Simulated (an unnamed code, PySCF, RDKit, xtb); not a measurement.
# Isomers of C5H8N2Si, a sample narrowed down, part 2 of 2

A sample of isomers of C5H8N2Si is drawn. Aim: find which of them has the lowest free energy at 298.15 K, then its properties. The sample is small against all isomers, and the most stable one of this formula need not be in it.

xtb, the unnamed code and PySCF; isolated molecules. The steps go on from the part before.

### 11 c792b at CCSD(T)/def2-SVP

input.yaml reads:

```yaml
crystal:
  periodic: [false, false, false]
  atoms:
    - {symbol: C, position_ang: [-1.317541, 2.339671, 3.950524]}
    - {symbol: C, position_ang: [-0.319309, 2.107450, 3.086206]}
    - {symbol: C, position_ang: [0.014864, 0.794303, 2.548099]}
    - {symbol: C, position_ang: [1.023993, 0.476980, 1.658172]}
    - {symbol: C, position_ang: [-0.107704, -1.326699, 2.221261]}
    - {symbol: N, position_ang: [0.952217, -0.893558, 1.440992]}
    - {symbol: N, position_ang: [-0.677773, -0.358009, 2.882973]}
    - {symbol: Si, position_ang: [1.992709, -1.883671, 0.390623]}
    - {symbol: H, position_ang: [-1.947413, 1.518263, 4.300996]}
    - {symbol: H, position_ang: [-1.524246, 3.345705, 4.322508]}
    - {symbol: H, position_ang: [0.308770, 2.934841, 2.738435]}
    - {symbol: H, position_ang: [1.770505, 1.102115, 1.172991]}
    - {symbol: H, position_ang: [1.885661, -1.405243, -1.013073]}
    - {symbol: H, position_ang: [3.404642, -1.780716, 0.845132]}
    - {symbol: H, position_ang: [1.487326, -3.273213, 0.522989]}
    - {symbol: H, position_ang: [-0.401008, -2.377056, 2.249729]}
basis:
  gaussian: {orbitals: def2-SVP}
correlation: {method: ccsd_t, frozen_orbitals: {C: 1, "N": 1, H: 0, Si: 5}}
```

On the command line:

```bash
$ dft run input.yaml --threads 4 --pin off --max-ram 7830MiB --events-out events.jsonl --progress --plain --runs-dir runs
```

Output, cut to the lines that bear on the results:

```text
Warning: RAYON_NUM_THREADS=4 ignored (pool sized by the plan → 4); use --threads N
Functional definition: HF
  name "HF"
[...]
1596 factors; integrals over basis functions are off by at most 1.4e-3 eV
[...]
mean field -16095.62555687 eV, -591.5033292080 hartree, gradient 2.1e-6 eV, S^2 0.000000; 0 other end points of the search recorded, 0 dependent functions left out; unrestricted orbitals would lower it
12 core orbitals not correlated: weight in the atoms' cores, before any rotation towards them, 1.000 or more for the frozen orbitals, at most 0.000 for the correlated occupied ones
reference -16095.62555687 eV, -591.5033292080 hartree; 21, 21 occupied and 123, 123 virtual orbitals, 1596 factors
second order -29.34860633 eV of doubles, -0.00000000 eV of singles
cycle   1  -29.79915351 eV  change   -4.5e-1 eV  update   1.4e-1
[...]
cycle  10  -30.92720853 eV  change    2.1e-5 eV  update   1.9e-5
perturbative correction -1.26994785 eV, -0.0466697227 hartree
Total energy: -16127.82271325 eV, -592.6865528809 hartree
```

Run time: 48 s. Hardware: 4 threads of Arm Neoverse V1, shared host; peak memory 1.6 GiB.

For c951a, c792b, c489a the log finds that unrestricted Hartree-Fock orbitals lie lower, a sign to watch the closed-shell reference there.

### 12 Free energies and the winner

Energies in kcal/mol from c792b; G adds the thermal terms to the CCSD(T)/def2-SVP + MP2/def2-TZVPP - MP2/def2-SVP energy. The columns left of the relaxed level are at the tight-binding geometries.

| label | SMILES | spin | GFN2-xTB | HF/STO-3G | r2SCAN-D4/def2-SVP | B3LYP-D3(BJ)/def2-SVP | HF/def2-SVP | MP2/def2-SVP | CCSD(T)/def2-SVP + MP2/def2-TZVPP - MP2/def2-SVP | G | share at equilibrium | T1 |
| --- | --- | --- | --- | --- | --- | --- | --- | --- | --- | --- | --- | --- |
| c792b | C=Cc1cn([SiH3])cn1 | singlet | 0.0 | 0.0 | 0.0 | 0.0 | 0.0 | 0.0 | 0.0 | 0.0 | 65.8 % | 0.013 |
| c951a | [SiH3]Cc1ncccn1 | singlet | 10.8 | -6.3 | -3.2 | -3.1 | -4.5 | -0.4 | 0.4 | 0.7 | 19.7 % | 0.014 |
| c489a | C=Cc1nccn1[SiH3] | singlet | -1.0 | 0.2 | -0.1 | 0.0 | 1.5 | 0.6 | 0.5 | 0.9 | 14.5 % | 0.013 |

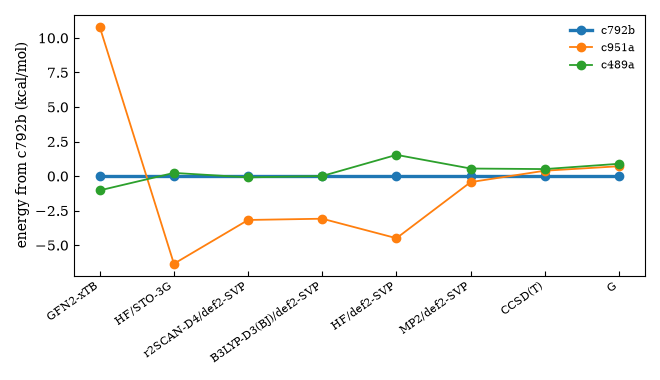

The finalists at each level, measured from c792b.

Lowest found: c792b, `C=Cc1cn([SiH3])cn1`, a singlet. Bond lengths: C1–C2 1.341 Å, C2–C3 1.458 Å, C3–C4 1.382 Å, C4–N6 1.389 Å, C5–N6 1.386 Å, C3–N7 1.386 Å, C5–N7 1.304 Å, N6–Si8 1.779 Å, C1–H9 1.093 Å, C1–H10 1.092 Å, C2–H11 1.095 Å, C4–H12 1.088 Å, Si8–H13 1.487 Å, Si8–H14 1.487 Å, Si8–H15 1.485 Å, C5–H16 1.091 Å. Some angles: C1–C2–C3 124.4°, C2–C3–C4 127.7°, C2–C3–N7 123.0°, C4–C3–N7 109.2°, C3–C4–N6 106.8°, C4–N6–C5 105.1°, C4–N6–Si8 127.7°, C5–N6–Si8 127.3°, N6–C5–N7 112.8°, C3–N7–C5 106.1°.

```xyz
16

C    -1.3175    2.3397    3.9505
C    -0.3193    2.1075    3.0862
C     0.0149    0.7943    2.5481
C     1.0240    0.4770    1.6582
C    -0.1077   -1.3267    2.2213
N     0.9522   -0.8936    1.4410
N    -0.6778   -0.3580    2.8830
Si    1.9927   -1.8837    0.3906
H    -1.9474    1.5183    4.3010
H    -1.5242    3.3457    4.3225
H     0.3088    2.9348    2.7384
H     1.7705    1.1021    1.1730
H     1.8857   -1.4052   -1.0131
H     3.4046   -1.7807    0.8451
H     1.4873   -3.2732    0.5230
H    -0.4010   -2.3771    2.2497
```

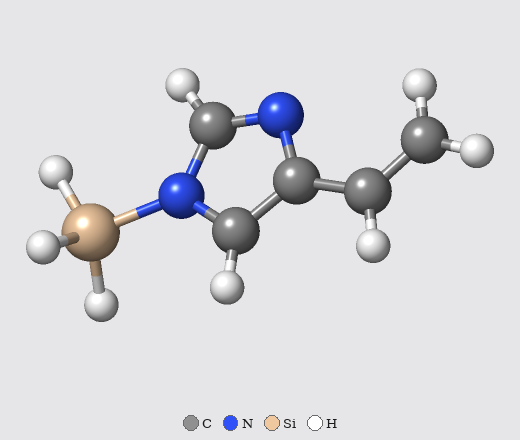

The lowest structure found, seen from a chosen angle (carbon grey, nitrogen blue, silicon light orange, hydrogen white).

### 13 Density, orbitals and dipole (PBE0/def2-SVPD)

input.yaml reads:

```yaml
crystal:
  periodic: [false, false, false]
  atoms:
    - symbol: C
      position_ang: [-1.317541, 2.339671, 3.950524]
    - symbol: C
      position_ang: [-0.319309, 2.107450, 3.086206]
    - symbol: C
      position_ang: [0.014864, 0.794303, 2.548099]
    - symbol: C
      position_ang: [1.023993, 0.476980, 1.658172]
    - symbol: C
      position_ang: [-0.107704, -1.326699, 2.221261]
    - symbol: N
      position_ang: [0.952217, -0.893558, 1.440992]
    - symbol: N
      position_ang: [-0.677773, -0.358009, 2.882973]
    - symbol: Si
      position_ang: [1.992709, -1.883671, 0.390623]
    - symbol: H
      position_ang: [-1.947413, 1.518263, 4.300996]
    - symbol: H
      position_ang: [-1.524246, 3.345705, 4.322508]
    - symbol: H
      position_ang: [0.308770, 2.934841, 2.738435]
    - symbol: H
      position_ang: [1.770505, 1.102115, 1.172991]
    - symbol: H
      position_ang: [1.885661, -1.405243, -1.013073]
    - symbol: H
      position_ang: [3.404642, -1.780716, 0.845132]
    - symbol: H
      position_ang: [1.487326, -3.273213, 0.522989]
    - symbol: H
      position_ang: [-0.401008, -2.377056, 2.249729]
basis:
  gaussian:
    orbitals: def2-SVPD
hamiltonian:
  xc: {name: PBE0}
output: {forces: true, orbitals: {seedname: orbitals}}
```

On the command line:

```bash
$ dft run input.yaml --threads 4 --pin off --max-ram 7830MiB --events-out events.jsonl --progress --plain --runs-dir runs
```

Output, cut to the lines that bear on the results:

```text
Warning: RAYON_NUM_THREADS=4 ignored (pool sized by the plan → 4); use --threads N
Functional definition: PBE0
  name "PBE0"
[...]
1952 factors; their error is unknown
[...]
mean field -16151.52723255 eV, -593.5576778979 hartree, gradient 3.6e-5 eV, S^2 0.000000; 0 other end points of the search recorded, 0 dependent functions left out
[...]
reference -16151.52727442 eV, -593.5576794364 hartree; 33, 33 occupied and 195, 195 virtual orbitals, 1952 factors
[...]
Atom 11 at     1.770505     1.102115     1.172991 Å, force    -0.031151    -0.035088     0.018541 eV/Å
Atom 12 at     1.885661    -1.405243    -1.013073 Å, force    -0.013750     0.022760    -0.026523 eV/Å
Atom 13 at     3.404642    -1.780716     0.845132 Å, force     0.026648     0.012777     0.023182 eV/Å
Atom 14 at     1.487326    -3.273213     0.522989 Å, force    -0.019884    -0.033307     0.009642 eV/Å
Atom 15 at    -0.401008    -2.377056     2.249729 Å, force     0.016782     0.067375    -0.000027 eV/Å
Dipole moment:     0.521562    -0.239894    -0.475081 e Å
```

Wall time 7.8 s (4 threads of Arm Neoverse V1, shared host); peak memory 0.81 GiB.

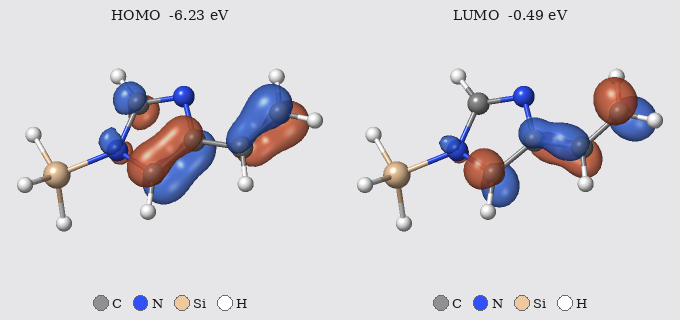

Frontier orbitals of this run, surfaces at ±0.2 Å^-3/2.

### 14 Electronic excitations (TD-PBE0/def2-SVPD)

An in-house driver calls PySCF's response routines at TD-PBE0/def2-SVPD; it has no typed input.

Output:

```text
coarse grid: 14144 points
cycle   1  E = -593.4304430283  dE =  1.091e+00  |g| = 4.269e-01  |ddm| = 6.881e+00
cycle   2  E = -593.3424158040  dE =  8.803e-02  |g| = 7.407e-01  |ddm| = 2.719e+00
cycle   3  E = -593.4801990167  dE = -1.378e-01  |g| = 1.280e-01  |ddm| = 1.830e+00
cycle   4  E = -593.4835266110  dE = -3.328e-03  |g| = 4.683e-02  |ddm| = 2.214e-01
cycle   5  E = -593.4839812132  dE = -4.546e-04  |g| = 1.577e-02  |ddm| = 8.648e-02
cycle   6  E = -593.4840373163  dE = -5.610e-05  |g| = 3.222e-03  |ddm| = 2.775e-02
cycle   7  E = -593.4840397644  dE = -2.448e-06  |g| = 7.764e-04  |ddm| = 8.257e-03
final grid: 132928 points
cycle   8  E = -593.5577360892  dE = -2.598e-05  |g| = 6.356e-03  |ddm| = 1.764e-01
cycle   9  E = -593.5577322655  dE =  3.824e-06  |g| = 7.542e-03  |ddm| = 3.222e-02
cycle  10  E = -593.5577469340  dE = -1.467e-05  |g| = 1.190e-03  |ddm| = 1.656e-02
cycle  11  E = -593.5577472550  dE = -3.210e-07  |g| = 3.071e-04  |ddm| = 2.432e-03
cycle  12  E = -593.5577472726  dE = -1.757e-08  |g| = 1.351e-04  |ddm| = 7.504e-04
cycle  13  E = -593.5577472765  dE = -3.854e-09  |g| = 2.791e-05  |ddm| = 2.437e-04
cycle  14  E = -593.5577472766  dE = -1.576e-10  |g| = 1.435e-05  |ddm| = 8.118e-05
converged SCF energy = -593.5577472766

Static polarisability (au): isotropic 105.463, principal 66.520 93.816 156.053

Singlet excitations
state   eV       nm        f      main configurations
  1   5.1805    239.3   0.00001   H->L+1 0.98
  2   5.3424    232.1   0.53183   H->L 0.86, H->L+2 0.09
  3   5.5743    222.4   0.07656   H->L+2 0.83, H->L 0.09
  4   5.9018    210.1   0.00033   H->L+3 0.88, H->L+4 0.10
  5   6.0251    205.8   0.00116   H->L+4 0.89, H->L+3 0.10
  6   6.0570    204.7   0.00047   H-2->L 0.99
  7   6.3790    194.4   0.00096   H-2->L+2 0.82, H->L+6 0.16
  8   6.3998    193.7   0.00272   H->L+6 0.82, H-2->L+2 0.16

Triplet excitations (Tamm-Dancoff, eV): 3.2819 4.3664 5.1400
```

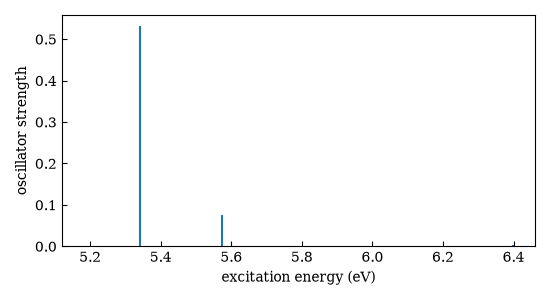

Vertical excitations as sticks.

The roots found:

| excited state | energy (eV) | strength |
| --- | --- | --- |
| 1 | 5.181 | 0.0000 |
| 2 | 5.342 | 0.5318 |
| 3 | 5.574 | 0.0766 |
| 4 | 5.902 | 0.0003 |
| 5 | 6.025 | 0.0012 |
| 6 | 6.057 | 0.0005 |
| 7 | 6.379 | 0.0010 |
| 8 | 6.400 | 0.0027 |

### 15 NMR shieldings (GIAO PBE0/pcSseg-1)

An in-house driver calls PySCF's response routines at GIAO PBE0/pcSseg-1; it has no typed input.

Output:

```text
coarse grid: 14144 points
cycle   1  E = -593.7044504714  dE =  1.158e+00  |g| = 4.397e-01  |ddm| = 3.807e+00
cycle   2  E = -593.6215455636  dE =  8.290e-02  |g| = 7.401e-01  |ddm| = 1.407e+00
cycle   3  E = -593.7550914770  dE = -1.335e-01  |g| = 1.368e-01  |ddm| = 9.477e-01
cycle   4  E = -593.7588263490  dE = -3.735e-03  |g| = 4.541e-02  |ddm| = 1.277e-01
cycle   5  E = -593.7592332515  dE = -4.069e-04  |g| = 1.618e-02  |ddm| = 5.051e-02
cycle   6  E = -593.7592888760  dE = -5.562e-05  |g| = 3.461e-03  |ddm| = 1.368e-02
cycle   7  E = -593.7592915867  dE = -2.711e-06  |g| = 8.108e-04  |ddm| = 3.663e-03
final grid: 132928 points
cycle   8  E = -593.8034983486  dE = -2.798e-05  |g| = 6.666e-03  |ddm| = 3.173e-02
cycle   9  E = -593.8034952168  dE =  3.132e-06  |g| = 7.644e-03  |ddm| = 1.500e-02
cycle  10  E = -593.8035097126  dE = -1.450e-05  |g| = 1.320e-03  |ddm| = 8.277e-03
cycle  11  E = -593.8035100974  dE = -3.847e-07  |g| = 3.441e-04  |ddm| = 1.302e-03
cycle  12  E = -593.8035101195  dE = -2.211e-08  |g| = 1.417e-04  |ddm| = 3.639e-04
cycle  13  E = -593.8035101234  dE = -3.943e-09  |g| = 3.095e-05  |ddm| = 1.132e-04
cycle  14  E = -593.8035101236  dE = -1.737e-10  |g| = 1.535e-05  |ddm| = 4.405e-05
converged SCF energy = -593.8035101236

GIAO shielding tensors (ppm)
atom      isotropic    diamagn.    paramagn.     s11        s22        s33       span
  0 C       61.695     251.171    -189.476    -50.200     67.206    168.078    218.278
  1 C       49.347     252.291    -202.944    -67.877     62.093    153.825    221.701
  2 C       32.068     263.433    -231.365    -36.317     20.238    112.283    148.601
  3 C       60.533     255.094    -194.561    -14.223     62.920    132.904    147.128
  4 C       37.429     252.296    -214.868    -38.118     54.323     96.082    134.200
  5 N       87.835     332.464    -244.630    -16.337     91.917    187.924    204.261
  6 N      -41.632     336.301    -377.933   -260.931   -100.039    236.074    497.005
  7 Si     402.332     880.296    -477.965    375.551    377.590    453.855     78.304
  8 H       24.566      30.093      -5.527     22.018     22.746     28.934      6.916
  9 H       25.765      25.280       0.484     23.519     24.798     28.978      5.458
 10 H       24.654      30.419      -5.765     22.075     23.510     28.377      6.302
 11 H       24.446      34.112      -9.667     21.443     24.491     27.403      5.959
 12 H       26.276      30.698      -4.422     22.879     24.549     31.398      8.519
 13 H       26.276      27.804      -1.529     22.881     24.547     31.400      8.519
 14 H       26.339      29.223      -2.884     22.659     25.702     30.656      7.998
 15 H       24.011      30.579      -6.568     19.878     24.906     27.250      7.372
```

Isotropic shieldings (absolute, not shifts):

| atoms | shielding (ppm) |
| --- | --- |
| C1 | 61.7 |
| C2 | 49.3 |
| C3 | 32.1 |
| C4 | 60.5 |
| C5 | 37.4 |
| N6 | 87.8 |
| N7 | -41.6 |
| Si8 | 402.3 |
| H9 | 24.57 |
| H10 | 25.76 |
| H11 | 24.65 |
| H12 | 24.45 |
| H13 | 26.28 |
| H14 | 26.28 |
| H15 | 26.34 |
| H16 | 24.01 |

### 16 The cation at the same geometry (PBE0/def2-SVPD)

input.yaml reads:

```yaml
crystal:
  periodic: [false, false, false]
  atoms:
    - {symbol: C, position_ang: [-1.317541, 2.339671, 3.950524]}
    - {symbol: C, position_ang: [-0.319309, 2.107450, 3.086206]}
    - {symbol: C, position_ang: [0.014864, 0.794303, 2.548099]}
    - {symbol: C, position_ang: [1.023993, 0.476980, 1.658172]}
    - {symbol: C, position_ang: [-0.107704, -1.326699, 2.221261]}
    - {symbol: "N", position_ang: [0.952217, -0.893558, 1.440992]}
    - {symbol: N, position_ang: [-0.677773, -0.358009, 2.882973]}
    - {symbol: Si, position_ang: [1.992709, -1.883671, 0.390623]}
    - {symbol: H, position_ang: [-1.947413, 1.518263, 4.300996]}
    - {symbol: H, position_ang: [-1.524246, 3.345705, 4.322508]}
    - {symbol: H, position_ang: [0.308770, 2.934841, 2.738435]}
    - {symbol: H, position_ang: [1.770505, 1.102115, 1.172991]}
    - {symbol: H, position_ang: [1.885661, -1.405243, -1.013073]}
    - {symbol: H, position_ang: [3.404642, -1.780716, 0.845132]}
    - {symbol: H, position_ang: [1.487326, -3.273213, 0.522989]}
    - {symbol: H, position_ang: [-0.401008, -2.377056, 2.249729]}
basis:
  gaussian:
    orbitals: def2-SVPD
total_charge: 1
magnetization:
  spin_polarized: true
  initial_magnetization: 1
hamiltonian:
  xc: pbe0
```

On the command line:

```bash
$ dft run input.yaml --threads 4 --pin off --max-ram 7830MiB --events-out events.jsonl --progress --plain --runs-dir runs
```

Output, cut to the lines that bear on the results:

```text
Warning: RAYON_NUM_THREADS=4 ignored (pool sized by the plan → 4); use --threads N
Functional definition: PBE0
  name "PBE0"
[...]
1952 factors; their error is unknown
[...]
mean field -16143.55860082 eV, -593.2648360830 hartree, gradient 1.7e-5 eV, S^2 0.776012; 0 other end points of the search recorded, 0 dependent functions left out
reference -16143.55864089 eV, -593.2648375555 hartree; 33, 32 occupied and 195, 196 virtual orbitals, 1952 factors
Total energy: -16143.55864089 eV, -593.2648375555 hartree
```

Wall time 11 s (4 threads of Arm Neoverse V1, shared host); peak memory 1 GiB.

Difference from the parent: 7.97 eV.

### 17 The anion at the same geometry (PBE0/def2-SVPD)

input.yaml reads:

```yaml
crystal:
  periodic: [false, false, false]
  atoms:
    - symbol: C
      position_ang: [-1.317541, 2.339671, 3.950524]
    - symbol: C
      position_ang: [-0.319309, 2.107450, 3.086206]
    - symbol: C
      position_ang: [0.014864, 0.794303, 2.548099]
    - symbol: C
      position_ang: [1.023993, 0.476980, 1.658172]
    - symbol: C
      position_ang: [-0.107704, -1.326699, 2.221261]
    - symbol: N
      position_ang: [0.952217, -0.893558, 1.440992]
    - symbol: "N"
      position_ang: [-0.677773, -0.358009, 2.882973]
    - symbol: Si
      position_ang: [1.992709, -1.883671, 0.390623]
    - symbol: H
      position_ang: [-1.947413, 1.518263, 4.300996]
    - symbol: H
      position_ang: [-1.524246, 3.345705, 4.322508]
    - symbol: H
      position_ang: [0.308770, 2.934841, 2.738435]
    - symbol: H
      position_ang: [1.770505, 1.102115, 1.172991]
    - symbol: H
      position_ang: [1.885661, -1.405243, -1.013073]
    - symbol: H
      position_ang: [3.404642, -1.780716, 0.845132]
    - symbol: H
      position_ang: [1.487326, -3.273213, 0.522989]
    - symbol: H
      position_ang: [-0.401008, -2.377056, 2.249729]
basis:
  gaussian:
    orbitals: def2-SVPD
total_charge: -1
magnetization:
  spin_polarized: true
  initial_magnetization: 1
hamiltonian:
  xc: pbe0
scf:
  lower_state_search: off
```

On the command line:

```bash
$ dft run input.yaml --threads 4 --pin off --max-ram 7830MiB --events-out events.jsonl --progress --plain --runs-dir runs
```

Output, cut to the lines that bear on the results:

```text
Warning: RAYON_NUM_THREADS=4 ignored (pool sized by the plan → 4); use --threads N
Functional definition: PBE0
  name "PBE0"
[...]
1952 factors; their error is unknown
[...]
mean field -16150.49413489 eV, -593.5197122590 hartree, gradient 3.6e-6 eV, S^2 0.757605; 0 other end points of the search recorded, 0 dependent functions left out
reference -16150.49419248 eV, -593.5197143757 hartree; 34, 33 occupied and 194, 195 virtual orbitals, 1952 factors
Total energy: -16150.49419248 eV, -593.5197143757 hartree
Checks for a lower state left out: stability, starts, cluster_reference, orbital_swaps, neighbouring_geometries, increment
```

Run time: 14 s. Hardware: 4 threads of Arm Neoverse V1, shared host; peak memory 0.99 GiB.

Parent less the species with the added electron: -1.03 eV. The extra electron isn't bound at this geometry, so the number measures the basis, not the molecule.

### 18 The triplet at the same geometry (PBE0/def2-SVPD)

input.yaml reads:

```yaml
crystal:
  periodic: [false, false, false]
  atoms:
    - {symbol: C, position_ang: [-1.317541, 2.339671, 3.950524]}
    - {symbol: C, position_ang: [-0.319309, 2.107450, 3.086206]}
    - {symbol: C, position_ang: [0.014864, 0.794303, 2.548099]}
    - {symbol: C, position_ang: [1.023993, 0.476980, 1.658172]}
    - {symbol: C, position_ang: [-0.107704, -1.326699, 2.221261]}
    - {symbol: N, position_ang: [0.952217, -0.893558, 1.440992]}
    - {symbol: N, position_ang: [-0.677773, -0.358009, 2.882973]}
    - {symbol: Si, position_ang: [1.992709, -1.883671, 0.390623]}
    - {symbol: H, position_ang: [-1.947413, 1.518263, 4.300996]}
    - {symbol: H, position_ang: [-1.524246, 3.345705, 4.322508]}
    - {symbol: H, position_ang: [0.308770, 2.934841, 2.738435]}
    - {symbol: H, position_ang: [1.770505, 1.102115, 1.172991]}
    - {symbol: H, position_ang: [1.885661, -1.405243, -1.013073]}
    - {symbol: H, position_ang: [3.404642, -1.780716, 0.845132]}
    - {symbol: H, position_ang: [1.487326, -3.273213, 0.522989]}
    - {symbol: H, position_ang: [-0.401008, -2.377056, 2.249729]}
basis:
  gaussian: {orbitals: def2-SVPD}
total_charge: 0
magnetization: {spin_polarized: true, initial_magnetization: 2}
hamiltonian: {xc: {name: PBE0}}
```

On the command line:

```bash
$ dft run input.yaml --threads 4 --pin off --max-ram 7830MiB --events-out events.jsonl --progress --plain --runs-dir runs
```

Output, cut to the lines that bear on the results:

```text
Warning: RAYON_NUM_THREADS=4 ignored (pool sized by the plan → 4); use --threads N
Functional definition: PBE0
  name "PBE0"
[...]
1952 factors; their error is unknown
[...]
mean field -16148.16542904 eV, -593.4341338977 hartree, gradient 3.4e-5 eV, S^2 2.011413; 2 other end points of the search recorded, 0 dependent functions left out
reference -16148.16547194 eV, -593.4341354742 hartree; 34, 32 occupied and 194, 196 virtual orbitals, 1952 factors
Total energy: -16148.16547194 eV, -593.4341354742 hartree
```

Run time: 17 s. Hardware: 4 threads of Arm Neoverse V1, shared host; peak memory 1 GiB.

It lies 3.36 eV above the singlet.

### 19 Summary of results

This closing draws on all 2 parts.

| quantity | value |
| --- | --- |
| lowest structure found | C=Cc1cn([SiH3])cn1, singlet |
| next finalist | [SiH3]Cc1ncccn1, singlet, 0.7 kcal/mol higher in G |
| share at equilibrium, among the finalists | 65.8 % |
| funnel | 40 starts, 40 minima at GFN2-xTB, 9 screening runs, 4 relaxed, 3 ranked |
| dipole moment (PBE0/def2-SVPD) | 3.58 D |
| HOMO energy (PBE0/def2-SVPD) | -6.23 eV |
| LUMO energy (PBE0/def2-SVPD) | -0.49 eV |
| HOMO–LUMO gap (PBE0/def2-SVPD) | 5.74 eV |
| lowest excitation (TD-PBE0/def2-SVPD) | 5.18 eV (f = 0.000) |
| strongest of the states computed, same level | 5.34 eV (f = 0.532) |
| lowest triplet excitation, same level, Tamm-Dancoff | 3.28 eV |
| vertical ionisation energy | 7.97 eV |
| vertical electron affinity | -1.03 eV (unbound: the value depends on the basis) |
| vertical triplet less singlet | +3.36 eV |

**Reading.** The search ends on `C=Cc1cn([SiH3])cn1`. Its margin of 0.7 kcal/mol is inside the likely error of CCSD(T)/def2-SVP + MP2/def2-TZVPP - MP2/def2-SVP with harmonic terms (about 1.5 kcal/mol), so the order of the first two is not settled. GFN2-xTB favours the singlet C=Cc1nccn1[SiH3]; HF/STO-3G, r2SCAN-D4/def2-SVP, B3LYP-D3(BJ)/def2-SVP, HF/def2-SVP and MP2/def2-SVP favour the singlet [SiH3]Cc1ncccn1. The search is not exhaustive (a finite list of starts, one conformer a finalist), so a lower isomer can't be ruled out. Only 14 drawn patterns were tried, so whole families of isomers are missing, and the result ranks this sample alone. The lowest isomer need not be the one that is made and kept in a bottle, which depends on barriers.
